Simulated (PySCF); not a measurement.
**Run report: C$_{5}$H$_{15}$OW (charge −1), single-point calculation**

- system: C$_{5}$H$_{15}$OW, charge −1
- method: RKS PBE, W def2-SVP with ECP60, O def2-SVP, C def2-SVP, H def2-SVP; non-relativistic Hamiltonian with a scalar-relativistic core potential; density fitting (PySCF 2.14.0)

It belongs to a series of runs on one base structure; here: finer grid at the relaxed geometry.

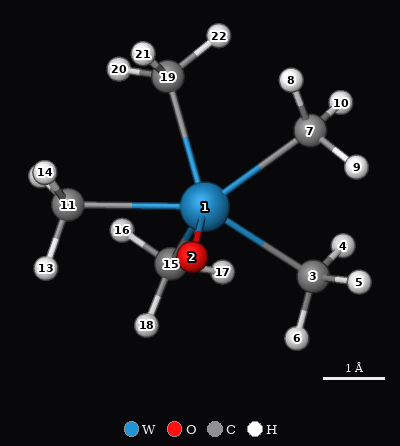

**Figure 1.** The structure as given in the input (ball-and-stick view, seen at a tilt; atoms are numbered from 1 in the order of the input). Sticks mark near contacts.

## Summary

| quantity | value |
| --- | --- |
| outcome | converged |
| total energy | −341.389783 hartree |
| HOMO | −0.93 eV |
| LUMO | 2.65 eV |
| largest force (length of the vector) | 0.021 eV/Å |
| hardware | 4 threads of Arm Neoverse V1, 24 GiB of memory available, shared host |
| wall time | 18 s (CPU time 70 s) |
| peak memory | 2.6 GiB |

## Input file
```python
mol = gto.M(atom='''
W      0.13958    -0.02885     0.08052
O      1.60350    -0.13300     0.99431
C     -0.93523     1.37024     1.46260
H     -2.02137     1.41511     1.22178
H     -0.84378     1.04351     2.52071
H     -0.54289     2.40818     1.38557
C     -1.08269    -1.37535     1.38916
H     -0.81163    -2.44393     1.24542
H     -0.94826    -1.12673     2.46412
H     -2.16862    -1.28370     1.16170
C      1.45866    -0.06064    -1.75731
H      0.95347     0.00031    -2.74282
H      2.17388     0.78964    -1.68417
H      2.05129    -1.00311    -1.73312
C     -0.37976     1.79822    -1.12452
H     -0.45873     1.58796    -2.21348
H     -1.30989     2.31368    -0.79822
H      0.44860     2.53231    -1.00573
C     -0.59869    -1.70821    -1.22463
H     -0.63594    -1.43448    -2.30210
H      0.11942    -2.55454    -1.13875
H     -1.59466    -2.10662    -0.93021''',
    basis={'W': 'def2-SVP', 'O': 'def2-SVP', 'C': 'def2-SVP', 'H': 'def2-SVP'},
    ecp={'W': 'def2-SVP'},
    charge=-1, spin=0)
mf = dft.RKS(mol, xc='PBE')
mf.grids.atom_grid = (75, 302)  # f atoms: at least (60, 302), unpruned
mf = mf.density_fit()  # W def2-universal-JKFIT, O def2-universal-JKFIT, C def2-universal-JKFIT, H def2-universal-JKFIT
mf.conv_tol = 1e-09; mf.max_cycle = 55
mf.kernel(dm0)
```

The script is an equivalent of the set-up of the self-consistent field. The run itself was carried out by a driver, which started from the orbitals of the step before it where there was one and computed the further properties.

Launch command:
```bash
OMP_NUM_THREADS=4 python <driver script>
```

## Log
```
init E= -341.389782392068
  HOMO = -0.0340657098776323  LUMO = 0.0972837013693741  gap/eV = 3.57420
cycle= 1 E= -341.389782600288  delta_E= -2.08e-07  |g|= 0.000815  |ddm|= 0.00458
  HOMO = -0.0340247095810726  LUMO = 0.0974622602845905  gap/eV = 3.57794
cycle= 2 E= -341.389780408091  delta_E= 2.19e-06  |g|= 0.00315  |ddm|= 0.00383
  HOMO = -0.0340638125617179  LUMO = 0.0973399848935017  gap/eV = 3.57568
cycle= 3 E= -341.389782681078  delta_E= -2.27e-06  |g|= 0.000649  |ddm|= 0.00292
  HOMO = -0.0340593425252151  LUMO = 0.0973225061953968  gap/eV = 3.57508
cycle= 4 E= -341.389782772501  delta_E= -9.14e-08  |g|= 5.47e-05  |ddm|= 0.000566
  HOMO = -0.0340591837177353  LUMO = 0.0973253746555933  gap/eV = 3.57516
cycle= 5 E= -341.389782773157  delta_E= -6.56e-10  |g|= 2.61e-05  |ddm|= 8.95e-05
  HOMO = -0.0340597228224919  LUMO = 0.0973221704148131  gap/eV = 3.57508
Extra cycle  E= -341.389782772153  delta_E= 1e-09  |g|= 6.75e-05  |ddm|= 9.85e-05
converged SCF energy = -341.389782772153
```

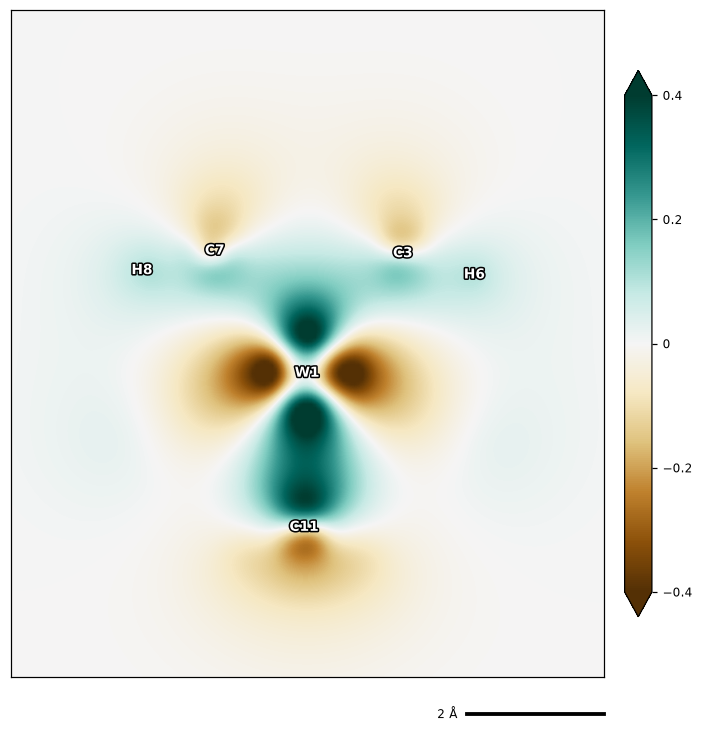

**Figure 2.** One frontier orbital on the plane of atoms C3, W1 and C7 (values in Å⁻³ᐟ²; the overall sign is arbitrary). The HOMO−1, at −1.42 eV. It lies mainly on W1 (35 %), C11 (15 %), C19 (15 %) and C15 (15 %).

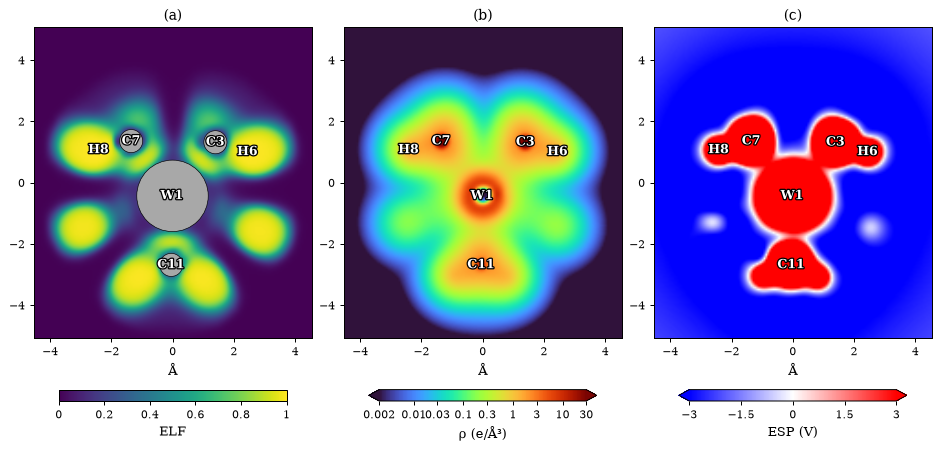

**Figure 3.** (a) electron localisation function; (b) electron density; (c) electrostatic potential on the plane of atoms C3, W1 and C7. Grey discs, where drawn, cover atomic cores. Atoms in the plane: W, C and H. C–H (1.11 Å): ρ is about 1.8 e/Å³ halfway; the ELF climbs to about 1 towards the hydrogen, as it does in any bond to H (a covalent bond by its length).

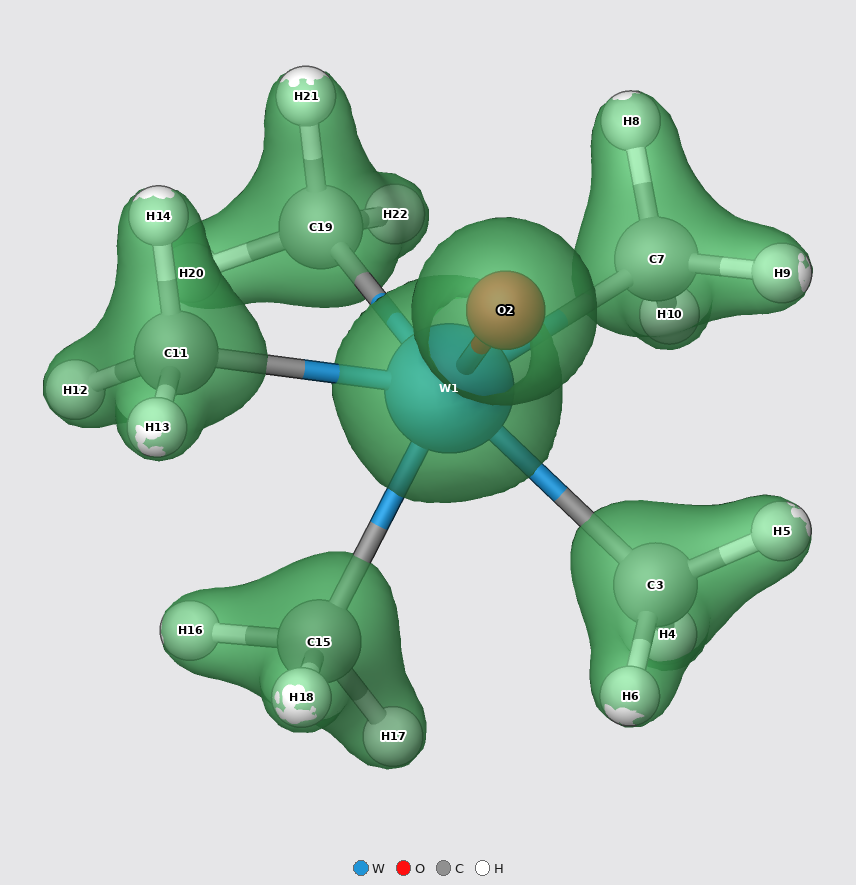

**Figure 4.** Isosurface of the electron density at 1 e/Å³ (green), seen at a tilt. At this value the surface falls into six separate pieces. It is pinched off along the C–W (2.24 Å) contacts. On the grid the lowest density along these lines, outside the cores, is 1.7 e/Å³ (W–O, 1.73 Å), 0.69 e/Å³ (C–W, 2.24 Å) and 1.7 e/Å³ (C–H, 1.11 Å).

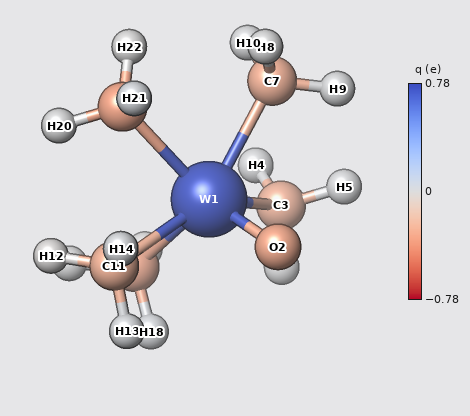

**Figure 5.** Mulliken charges, as the colour of each atom (ball-and-stick view, seen at a tilt; atoms are numbered from 1 in the order of the input; Mulliken charges depend strongly on the basis). By element: W +0.74, O −0.31, C −0.34 to −0.27 and H −0.01 to +0.02 e.
